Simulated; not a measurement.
# SiGe: how the settings move a single-point run

Question: which choices in the input matter for SiGe? The cell is built on a prototype (NiAs type) and needn't be the phase found in nature.

Program: an electronic-structure code. Level of theory: reference: DFT, HSE06, plane waves, PAW. These are calculated values, not measurements.

5 further runs of the same task are left out: 2 for a known fault of the program, 3 that didn't finish.

**1. Starting point**

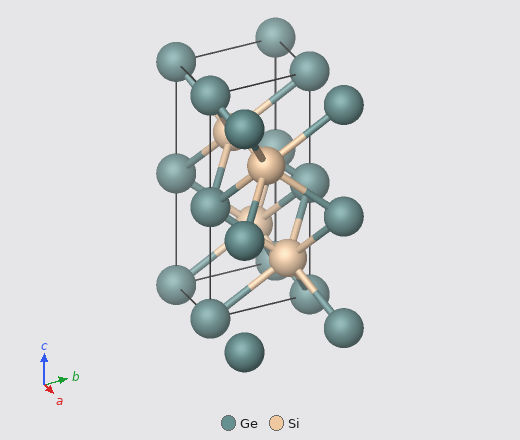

Start, viewed slightly off an axis; germanium teal, silicon light orange. 2×1×1 cells are drawn. Atoms on the faces are drawn again on the opposite ones.

Coordinates:

```cif
data_structure
_symmetry_space_group_name_H-M 'P 1'
_symmetry_Int_Tables_number 1
_cell_length_a 3.6862
_cell_length_b 3.6862
_cell_length_c 6.1307
_cell_angle_alpha 90.000
_cell_angle_beta 90.000
_cell_angle_gamma 120.000
_cell_volume 72.15
loop_
_atom_site_label
_atom_site_type_symbol
_atom_site_fract_x
_atom_site_fract_y
_atom_site_fract_z
_atom_site_occupancy
Ge1 Ge 0.00000 0.00000 0.00000 1
Ge2 Ge 0.00000 0.00000 0.50000 1
Si1 Si 0.33333 0.66667 0.25000 1
Si2 Si 0.66667 0.33333 0.75000 1
```

**2. The reference run**

Contents of input.yaml:

```yaml
crystal:
  lattice:
    - [3.6862437509, 0.0, 0.0]
    - [-1.8431218755, 3.1923807328, 0.0]
    - [0.0, 0.0, 6.1306785931]
  atoms:
    - { symbol: Ge, position: [0.0, 0.0, 0.0] }
    - { symbol: Ge, position: [0.0, 0.0, 0.5] }
    - { symbol: Si, position: [0.3333333333, 0.6666666667, 0.25] }
    - { symbol: Si, position: [0.6666666667, 0.3333333333, 0.75] }
kpoints:
  mp_grid: { grid: [6, 6, 2] }
hamiltonian:
  xc: hse06
scf:
  occupations: { method: fermi_dirac, width: 0.02 }
  n_extra_bands: 5
output:
  forces: true
  stress: true
  eigenvalues: true
  write_density: true
  write_potential: true
  elf: true
  volumetric_format: npy
```

On the command line:

```sh
$ dft run input.yaml --threads 4 --pin off --max-ram 3686MiB --backend cpu --events-out ev --progress --plain --runs-dir out
```

Standard output (excerpt; [...] marks lines left out):

```text
Warning: output.stress: scf.convergence.dr2_threshold = 1e-7 eV (the SCF's general default) is looser than the 4e-10 eV advised for a printed stress (1e-10 eV for each atom of the cell: 4). What an SCF threshold leaves in a stress goes as its square root, and in the free energy as the [...]
Warning: output.stress: scf.exx.energy_threshold = 1e-6 eV is looser than the 4e-8 eV advised for a stress under a hybrid functional (1e-8 eV for each atom of the cell: 4). Every SCF of the exchange loop can meet its threshold on dr2 while the loop round them stops early: no threshold on [...]
Warning: RAYON_NUM_THREADS=4 ignored (pool sized by the plan → 4); use --threads N
scf.n_extra_bands = 5 over 18 filled bands (N_el = 36.0): the run solves 23 bands
[...]
Pseudopotentials: kind: paw
Pseudopotential: Ge, paw, valence charge 14, recommended cutoff 420 eV (normal), Ge.paw
Pseudopotential: Si, paw, valence charge 4, recommended cutoff 420 eV (normal), Si.paw
Functional definition: HSE06
[...]
Crystal: 4 atoms, lattice volume = 72.145 Å³
Basis set: ecut = 420 eV, 1401 PW (Γ), exchange–correlation on 50×50×90 points (8 copies of the dense FFT grid, shifted against one another)
Bands: 23, of which v1, the nominal top of the filled ones, is band 18 counted from 1 (17 counted from 0)
Symmetry: 24 space group operations
Space group: P63/mmc (ITA 194), of the structure as read, at distance tolerance 4.2e-5 Å
k-points: 14 of 72
[...]
SCF iter   1: F=—  HF=-9860.209079 eV  |F-HF|=—  |Δ(HF+E_count)|=         —  Δρ=4.25e-3  dr2=2.03e-2  ethr=1.77e-3  ⟨swp⟩=6.2  Hψ=1321  notcnv=0
[...]
Frozen-core exchange: fock
[...]
SCF 2 stopped early in 5 iterations: F = -9862.510464 eV  dr2 = 2.28e-6
hybrid outer 1: dexx = +8.829e-3 eV, tail = 4.45e-5 eV
[...]
Frozen-core exchange: fock
[...]
SCF iter   5: F=-9862.510711 eV  HF=-9862.510711 eV  |F-HF|=1.11e-9  |Δ(HF+E_count)|=   1.20e-8  Δρ=5.72e-7  dr2=2.22e-10  ethr=1.86e-11  ⟨swp⟩=3.3  Hψ=826  notcnv=0
[...]
hybrid outer 2: dexx = +7.558e-7 eV, tail = 2.02e-8 eV, Δε = 3.64e-3 eV (about 9.90e-5 eV left of the loop's levels)
hybrid SCF converged: 2 outer / 10 inner (+7 warm-up), last move |dexx| = 7.56e-7 eV, tail = 2.02e-8 eV
Stability not checked: this state was not tested for a lower state beside it, because the functional holds exact exchange (a hybrid, or Hartree-Fock), whose exchange loop this test does not read (fock_operator; see scf.lower_state_search)
Free energy (F): -9862.510711 eV
Frozen-core exchange: fock
[...]
E sigma→0 (E₀):  -9862.509549 eV
Entropy (-TS):   -0.002323 eV (-0.581 meV/atom)
Fermi energy:    9.715288 eV
[...]
--- Forces (eV/Å), atoms counted from 1 ---
  atom   1  Ge     0.00000000    -0.00000000     0.00000000
  atom   2  Ge     0.00000000    -0.00000000     0.00000000
  atom   3  Si    -0.00000000     0.00000000     0.00000000
  atom   4  Si     0.00000000    -0.00000000     0.00000000
[...]
--- Stress (GPa, compression-positive) ---
       -0.629275      -0.000000       0.000000
        0.000000      -0.629275       0.000000
        0.000000       0.000000      -1.634952
  P = ⅓ Tr σ = -0.9645 GPa (-9.645 kbar)
--- Band table (eV; the first three rows and the last of 14) ---
  k-point 0: bands = ["-18.4176", "-18.3986", "-18.3986", "-18.3726", "-18.3726", "-18.3513", "-18.3513", "-18.3449", "-18.3440", "-18.3440", "-5.2847", "-1.1430", "-0.7866", "8.8905", "8.8905", "10.1961", "10.4812", "10.9537", "10.9537", "12.8937", "12.8937", "13.1691", "15.0138"]
[...]
```

Run time: 11 s. Hardware: 4 threads of an Arm CPU, shared host; peak memory 1.1 GiB.

**3. Changing settings: exchange pbe, correlation pbe, coeff 0.15, omega 0.3**

input.yaml: that of step 2 with these lines changed.

```diff
@@ -13,3 +13,3 @@
 hamiltonian:
-  xc: hse06
+  xc: { exchange: pbe, correlation: pbe, exx: { coeff: 0.15, omega: 0.3 } }
 scf:
@@ -21,5 +21 @@
   eigenvalues: true
-  write_density: true
-  write_potential: true
-  elf: true
-  volumetric_format: npy
```

On the command line:

```sh
$ dft run input.yaml --threads 4 --pin off --max-ram 3686MiB --backend cpu --events-out ev --progress --plain --runs-dir out
```

Standard output (excerpt; [...] marks lines left out):

```text
Warning: output.stress: scf.convergence.dr2_threshold = 1e-7 eV (the SCF's general default) is looser than the 4e-10 eV advised for a printed stress (1e-10 eV for each atom of the cell: 4). What an SCF threshold leaves in a stress goes as its square root, and in the free energy as the [...]
Warning: output.stress: scf.exx.energy_threshold = 1e-6 eV is looser than the 4e-8 eV advised for a stress under a hybrid functional (1e-8 eV for each atom of the cell: 4). Every SCF of the exchange loop can meet its threshold on dr2 while the loop round them stops early: no threshold on [...]
Warning: RAYON_NUM_THREADS=4 ignored (pool sized by the plan → 4); use --threads N
scf.n_extra_bands = 5 over 18 filled bands (N_el = 36.0): the run solves 23 bands
[...]
[... 3 set-up lines as earlier in the session ...]
Functional definition: unnamed
[...]
Crystal: 4 atoms, lattice volume = 72.145 Å³
Basis set: ecut = 420 eV, 1401 PW (Γ), exchange–correlation on 50×50×90 points (8 copies of the dense FFT grid, shifted against one another)
[...]
Frozen-core exchange: fock
[...]
SCF iter   3: F=-9861.572798 eV  HF=-9861.572798 eV  |F-HF|=1.98e-9  |Δ(HF+E_count)|=   8.25e-9  Δρ=1.97e-6  dr2=8.92e-9  ethr=2.10e-11  ⟨swp⟩=3.2  Hψ=846  notcnv=0
[...]
hybrid outer 2: dexx = +7.073e-8 eV, tail = 1.90e-8 eV, Δε = 7.25e-4 eV (about 5.76e-5 eV left of the loop's levels)
hybrid SCF converged: 2 outer / 9 inner (+7 warm-up), last move |dexx| = 7.07e-8 eV, tail = 1.90e-8 eV
Stability not checked: this state was not tested for a lower state beside it, because the functional holds exact exchange (a hybrid, or Hartree-Fock), whose exchange loop this test does not read (fock_operator; see scf.lower_state_search)
Free energy (F): -9861.572798 eV
Frozen-core exchange: fock
[...]
E sigma→0 (E₀):  -9861.571603 eV
Entropy (-TS):   -0.002390 eV (-0.598 meV/atom)
Fermi energy:    9.703762 eV
[...]
--- Forces (eV/Å), atoms counted from 1 ---
  atom   1  Ge     0.00000000     0.00000000    -0.00000000
  atom   2  Ge     0.00000000     0.00000000     0.00000000
  atom   3  Si    -0.00000000    -0.00000000     0.00000000
  atom   4  Si     0.00000000    -0.00000000     0.00000000
[...]
--- Stress (GPa, compression-positive) ---
        0.395106       0.000000       0.000000
       -0.000000       0.395106       0.000000
        0.000000       0.000000      -0.378079
  P = ⅓ Tr σ = 0.1374 GPa (1.374 kbar)
--- Band table (eV; the first three rows and the last of 14) ---
[... band rows left out ...]
[...]
```

Run time: 9.9 s. Hardware: 4 threads of an Arm CPU, shared host; peak memory 1.1 GiB.

After a change of functional the difference of the totals has no physical meaning; the pressure goes from -1.0 to 0.1 GPa. At this fixed cell a higher pressure means that this functional prefers a larger volume than the reference.

**4. Variant: mp_grid.grid [4, 4, 4]**

input.yaml: that of step 2 with these lines changed.

```diff
@@ -11,3 +11,3 @@
 kpoints:
-  mp_grid: { grid: [6, 6, 2] }
+  mp_grid: { grid: [4, 4, 4] }
 hamiltonian:
@@ -21,5 +21 @@
   eigenvalues: true
-  write_density: true
-  write_potential: true
-  elf: true
-  volumetric_format: npy
```

On the command line:

```sh
$ dft run input.yaml --threads 4 --pin off --max-ram 3686MiB --backend cpu --events-out ev --progress --plain --runs-dir out
```

Standard output (excerpt; [...] marks lines left out):

```text
Warning: output.stress: scf.convergence.dr2_threshold = 1e-7 eV (the SCF's general default) is looser than the 4e-10 eV advised for a printed stress (1e-10 eV for each atom of the cell: 4). What an SCF threshold leaves in a stress goes as its square root, and in the free energy as the [...]
Warning: output.stress: scf.exx.energy_threshold = 1e-6 eV is looser than the 4e-8 eV advised for a stress under a hybrid functional (1e-8 eV for each atom of the cell: 4). Every SCF of the exchange loop can meet its threshold on dr2 while the loop round them stops early: no threshold on [...]
Warning: RAYON_NUM_THREADS=4 ignored (pool sized by the plan → 4); use --threads N
scf.n_extra_bands = 5 over 18 filled bands (N_el = 36.0): the run solves 23 bands
[...]
[... 4 set-up lines as earlier in the session ...]
[...]
Crystal: 4 atoms, lattice volume = 72.145 Å³
Basis set: ecut = 420 eV, 1401 PW (Γ), exchange–correlation on 50×50×90 points (8 copies of the dense FFT grid, shifted against one another)
[...]
Frozen-core exchange: fock
[...]
SCF iter   5: F=-9862.090387 eV  HF=-9862.090387 eV  |F-HF|=1.69e-10  |Δ(HF+E_count)|=   1.22e-8  Δρ=2.96e-7  dr2=2.96e-11  ethr=1.81e-11  ⟨swp⟩=3.2  Hψ=752  notcnv=0
[...]
hybrid outer 2: dexx = +8.284e-7 eV, tail = 1.79e-8 eV, Δε = 3.88e-3 eV (about 9.36e-5 eV left of the loop's levels)
hybrid SCF converged: 2 outer / 10 inner (+8 warm-up), last move |dexx| = 8.28e-7 eV, tail = 1.79e-8 eV
Stability not checked: this state was not tested for a lower state beside it, because the functional holds exact exchange (a hybrid, or Hartree-Fock), whose exchange loop this test does not read (fock_operator; see scf.lower_state_search)
Free energy (F): -9862.090387 eV
Frozen-core exchange: fock
[...]
E sigma→0 (E₀):  -9862.087506 eV
Entropy (-TS):   -0.005762 eV (-1.440 meV/atom)
Fermi energy:    9.588205 eV
[...]
--- Forces (eV/Å), atoms counted from 1 ---
  atom   1  Ge     0.00000000    -0.00000000    -0.00000000
  atom   2  Ge     0.00000000    -0.00000000     0.00000000
  atom   3  Si    -0.00000000    -0.00000000     0.00000000
  atom   4  Si     0.00000000     0.00000000     0.00000000
[...]
--- Stress (GPa, compression-positive) ---
       -0.814853      -0.000000       0.000000
       -0.000000      -0.814853       0.000000
        0.000000       0.000000       3.650234
  P = ⅓ Tr σ = 0.6735 GPa (6.735 kbar)
--- Band table (eV; the first three rows and the last of 12) ---
[... band rows left out ...]
[...]
```

Wall time 9.5 s (4 threads of an Arm CPU, shared host); peak memory 1.1 GiB.

Changing the k-point mesh moves the energy by +105.1 meV/atom, and the pressure goes from -1.0 to 0.7 GPa. The energy is not variational in the mesh, so the sign tells nothing.

**5. Side by side**

```tsv
run	ending	energy change	pressure (GPa)	gap (eV)	force (eV/Å)	cycles	time
reference	converged	0	-1.0	0.00	0.00	17	11 s
1: exchange pbe, correlation pbe, coeff 0.15, omega 0.3	converged	not comparable	0.1	0.00	0.00	16	9.9 s
2: mp_grid.grid [4, 4, 4]	converged	+105.1 meV/atom	0.7	0.00	0.00	18	9.5 s
```

Times don't compare one to one where runs were asked for different outputs or read a saved state (see the inputs); cycles may leave out searches for a lower state.

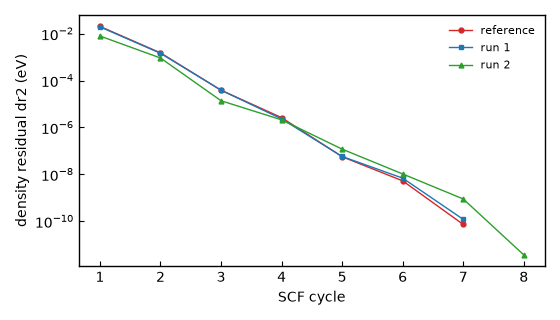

Residual by cycle in the longest SCF loop of each run; runs are numbered as in the table.

**Reading.** «mp_grid.grid [4, 4, 4]» moves the energy by +105.1 meV/atom.
